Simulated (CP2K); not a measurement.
**PM6 run of AlNH4F2 (SMILES [NH3+][AlH-]([F])[F])**

What is the vertical electron affinity of AlNH4F2 at PM6? 

The results are computed with CP2K 2026.2.

2 further runs of the same task are left out: 1 that didn't finish, 1 set aside as unsound or not needed.

### Step 1. The structure to begin with

AlNH4F2 has 8 atoms, charge 0, and is taken as a singlet. As SMILES, `[NH3+][AlH-]([F])[F]`. Geometry: a GFN2-xTB relaxation, a rough one for these elements and not checked as a minimum.

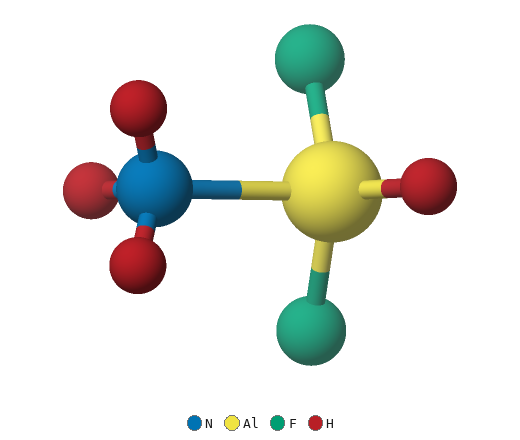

Viewed from a chosen angle; nitrogen blue, aluminium yellow, fluorine teal, hydrogen red.

### Step 2. Energy and gradient at PM6

mol.inp

```
&GLOBAL
  PROJECT mol
  RUN_TYPE ENERGY_FORCE
  PRINT_LEVEL MEDIUM
&END GLOBAL

&FORCE_EVAL
  METHOD QS
  &DFT
    CHARGE 0
    MULTIPLICITY 1
    ! Quickstep
    &QS
      METHOD PM6
      EPS_DEFAULT 1.0E-10
      &SE
        &COULOMB
          CUTOFF [angstrom] 50
          RC_RANGE [angstrom] 0
        &END COULOMB
        &EXCHANGE
          CUTOFF [angstrom] 50
          RC_RANGE [angstrom] 0
        &END EXCHANGE
      &END SE
    &END QS
    &POISSON
      PERIODIC NONE
      POISSON_SOLVER ANALYTIC
    &END POISSON
    ! SCF settings
    &SCF
      SCF_GUESS ATOMIC
      EPS_SCF 1.0E-07
      MAX_SCF 50
      &OT ON
        MINIMIZER DIIS
        PRECONDITIONER FULL_SINGLE_INVERSE
      &END OT
      &OUTER_SCF
        EPS_SCF 1.0E-07
        MAX_SCF 10
      &END OUTER_SCF
    &END SCF
    ! extra output
    &PRINT
      &MOMENTS
        PERIODIC F
        REFERENCE COM
        MAX_MOMENT 1
      &END MOMENTS
      &MO_CUBES
        NLUMO 1
        NHOMO -1
        WRITE_CUBE F
      &END MO_CUBES
      &HIRSHFELD OFF
      &END HIRSHFELD
    &END PRINT
  &END DFT
  ! atoms, cell and kinds
  &SUBSYS
    ! vacuum box
    &CELL
      ABC [angstrom] 11 11.1 10.7
      PERIODIC NONE
    &END CELL
    &COORD
      N     -0.216650     0.966310    -0.126060
      Al     0.177430    -1.047030     0.202660
      F      1.803770    -0.840900     0.463250
      F     -0.341180    -1.551530    -1.291400
      H      0.370520     1.218270    -0.920770
      H     -1.183060     1.154140    -0.374870
      H      0.042030     1.557620     0.658000
      H     -0.652850    -1.456880     1.389200
    &END COORD
    &TOPOLOGY
      &CENTER_COORDINATES
      &END CENTER_COORDINATES
    &END TOPOLOGY
  &END SUBSYS
  &PRINT
    &FORCES ON
    &END FORCES
  &END PRINT
&END FORCE_EVAL
```

Launch:

```sh
$ OMP_NUM_THREADS=1 cp2k.psmp -i mol.inp -o mol.out
```

The program printed:

```text
CP2K| version string:                                       CP2K version 2026.2
[...]
 GLOBAL| Method name                                                        CP2K
[...]
 GLOBAL| Run type                                                   ENERGY_FORCE
[...]
                             - Atoms:                                          8
[...]
                             - Spherical basis functions:                     25
[...]
 Number of electrons:                                                         26
[...]
     1 OT DIIS     0.80E-01    0.0     0.37835612       -40.8795026798 -4.09E+01
[...]
     4 OT DIIS     0.80E-01    0.0     0.00000010       -45.2564244470 -3.00E-12
  *** SCF run converged in     4 steps ***
  Core-core repulsion energy [eV]:                           1460.85982385294278
  Core Hamiltonian energy [eV]:                             -2094.09498811974072
  Two-electron integral energy [eV]:                        -1196.50954667200062
  Electronic energy [eV]:                                   -2692.34976145574092
  Total energy [eV]:                                        -1231.48993760279814
  Atomic reference energy [eV]:                              1223.33934651234972
  Heat of formation [kcal/mol]:                              -187.95711059134027
[...]
 SE_DIPOLE| Moment [Debye]          2.42599578      -5.66257498      -0.68582296
 SE_DIPOLE| Derivative [a.u.]       0.00000000       0.00000000       0.00000000
 *** WARNING in qs_scf_post_se.F:140 :: Printing of MO cube files not ***
 *** implemented for Semi-Empirical method.                           ***
 ENERGY| Total FORCE_EVAL ( QS ) energy [hartree]            -45.256424447009607
 FORCES| Atomic forces [hartree/bohr]
 FORCES|   Atom     x               y               z               |f|
 FORCES|      1  3.21120358E-03 -7.55913874E-03 -5.97028253E-04   8.23461290E-03
 FORCES|      2  4.50760911E-03  1.18886521E-02 -1.07724615E-02   1.66644687E-02
 FORCES|      3  5.16219889E-03 -1.55276066E-03 -3.64242832E-03   6.50589326E-03
 FORCES|      4  3.30000609E-03 -2.06470207E-03 -4.84329453E-03   6.21373774E-03
 FORCES|      5  1.06736501E-03  5.77901711E-03 -3.60789517E-03   6.89588387E-03
 FORCES|      6 -2.84518885E-03  1.38939429E-04 -1.85519590E-04   2.85461403E-03
 FORCES|      7  3.34903907E-04  1.40516086E-03  2.48176941E-03   2.87155307E-03
 FORCES|      8 -1.47380977E-02 -8.03516804E-03  2.11668580E-02   2.70150204E-02
 FORCES| Sum    -1.73472348E-18 -1.11022302E-16 -2.22044605E-16
 FORCES| Total atomic force                                       2.48259476E-16
[...]
```

Wall time 2.8 s (1 thread of AMD EPYC 7R43 (Zen 3), shared host); peak memory 0.18 GiB.

### Step 3. The doublet anion at the same level

run.inp

```
&GLOBAL
  PROJECT run
  RUN_TYPE ENERGY_FORCE
  PRINT_LEVEL MEDIUM
&END GLOBAL

&FORCE_EVAL
  METHOD QUICKSTEP
  &DFT
    CHARGE -1
    MULTIPLICITY 2
    UKS T
    &QS
      METHOD PM6
      EPS_DEFAULT 1.0E-10
      &SE
        &COULOMB
          CUTOFF [angstrom] 50
          RC_RANGE [angstrom] 0
        &END COULOMB
        &EXCHANGE
          CUTOFF [angstrom] 50
          RC_RANGE [angstrom] 0
        &END EXCHANGE
      &END SE
    &END QS
    &POISSON
      PERIODIC NONE
      POISSON_SOLVER ANALYTIC
    &END POISSON
    &SCF
      SCF_GUESS ATOMIC
      EPS_SCF 1.0E-07
      MAX_SCF 80
      ADDED_MOS 8
      &DIAGONALIZATION
        ALGORITHM STANDARD
      &END DIAGONALIZATION
      &MIXING
        METHOD DIRECT_P_MIXING
        ALPHA 0.4
      &END MIXING
    &END SCF
    &PRINT
      &MOMENTS
        PERIODIC F
        REFERENCE COM
        MAX_MOMENT 1
      &END MOMENTS
      &MO ON
        ENERGIES T
        OCCUPATION_NUMBERS T
        NDIGITS 6
        &EACH
          QS_SCF 0
        &END EACH
        ADD_LAST NUMERIC
      &END MO
      &HIRSHFELD OFF
      &END HIRSHFELD
    &END PRINT
  &END DFT
  &SUBSYS
    &CELL
      ABC 11 11.1 10.7
      PERIODIC NONE
    &END CELL
    &COORD
      N     -0.216650     0.966310    -0.126060
      Al     0.177430    -1.047030     0.202660
      F      1.803770    -0.840900     0.463250
      F     -0.341180    -1.551530    -1.291400
      H      0.370520     1.218270    -0.920770
      H     -1.183060     1.154140    -0.374870
      H      0.042030     1.557620     0.658000
      H     -0.652850    -1.456880     1.389200
    &END COORD
    &TOPOLOGY
      &CENTER_COORDINATES
      &END CENTER_COORDINATES
    &END TOPOLOGY
  &END SUBSYS
  &PRINT
    &FORCES ON
    &END FORCES
  &END PRINT
&END FORCE_EVAL
```

Launch:

```sh
$ OMP_NUM_THREADS=1 cp2k.psmp -i run.inp -o run.out
```

The program printed:

```text
CP2K| version string:                                       CP2K version 2026.2
[...]
 GLOBAL| Method name                                                        CP2K
[...]
 GLOBAL| Run type                                                   ENERGY_FORCE
[...]
                             - Atoms:                                          8
[...]
                             - Spherical basis functions:                     25
[...]
 Number of electrons:                                                         14
[...]
     1 P_Mix/Diag. 0.40E+00    0.0     0.40461432       -39.4950635396 -3.95E+01
[...]
    32 DIIS/Diag.  0.63E-07    0.0     0.00000009       -45.1984331934 -1.21E-13
  *** SCF run converged in    32 steps ***
  Core-core repulsion energy [eV]:                           1460.85982385294278
  Core Hamiltonian energy [eV]:                             -2114.42127263861948
  Two-electron integral energy [eV]:                        -1152.70093311091432
  Electronic energy [eV]:                                   -2690.77173919407642
  Total energy [eV]:                                        -1229.91191534113386
  Atomic reference energy [eV]:                              1223.33934651234972
  Heat of formation [kcal/mol]:                              -151.56704986325386
[...]
 SE_DIPOLE| Moment [Debye]          0.24532481      -0.19209217      -0.22582329
 SE_DIPOLE| Derivative [a.u.]       0.00000000       0.00000000       0.00000000
 ENERGY| Total FORCE_EVAL ( QS ) energy [hartree]            -45.198433193422559
 FORCES| Atomic forces [hartree/bohr]
 FORCES|   Atom     x               y               z               |f|
 FORCES|      1  8.99749762E-03 -3.40319714E-02  2.92762649E-03   3.53228119E-02
 FORCES|      2 -1.78589060E-02  7.02333370E-02 -6.87509052E-03   7.27937430E-02
 FORCES|      3  3.48882573E-02 -1.36342046E-02  3.84271450E-03   3.76543290E-02
 FORCES|      4 -2.79629592E-03 -2.59731876E-02 -2.66589032E-02   3.73245611E-02
 FORCES|      5  1.15740148E-02  6.93695720E-03 -1.65233751E-02   2.13330992E-02
 FORCES|      6 -2.78064925E-02  3.67573060E-03 -6.83193546E-03   2.88684492E-02
 FORCES|      7  7.70087933E-03  1.55162124E-02  2.30556214E-02   2.88377889E-02
 FORCES|      8 -1.46989547E-02 -2.27228737E-02  2.70633419E-02   3.82728720E-02
 FORCES| Sum    -5.68989300E-16  0.00000000E+00 -7.35522754E-16
 FORCES| Total atomic force                                       9.29915343E-16
[...]
```

Wall time 1.6 s (1 thread of AMD EPYC 7R43 (Zen 3), shared host); peak memory 0.18 GiB.

### Step 4. Summary of results

At PM6:

| quantity | value |
| --- | --- |
| singlet AlNH4F2: total energy | -45.25642 Eh |
| singlet AlNH4F2: dipole moment | 6.20 D |
| singlet AlNH4F2: heat of formation at this unrelaxed shape | -188.0 kcal/mol |
| singlet AlNH4F2: largest force on an atom | 1.389 eV/Å |
| doublet anion: total energy | -45.19843 Eh |
| doublet anion: HOMO energy (highest over α and β) | 1.35 eV |
| doublet anion: LUMO energy (lowest over α and β) | 8.44 eV |
| doublet anion: heat of formation at this unrelaxed shape | -151.6 kcal/mol |
| doublet anion: largest force on an atom | 3.743 eV/Å |
| vertical electron affinity (to the doublet anion) | -1.578 eV |

**Reading.** The anion lies 1.58 eV (152 kJ/mol) above the neutral: the electron isn't bound at this level. The largest force (singlet AlNH4F2) is 1.39 eV/Å: the shape isn't a stationary point for this species at this level. The HOMO (doublet anion) lies at positive energy, 1.35 eV: the electron is unbound at this level or held by a compact basis; values depend on the basis.
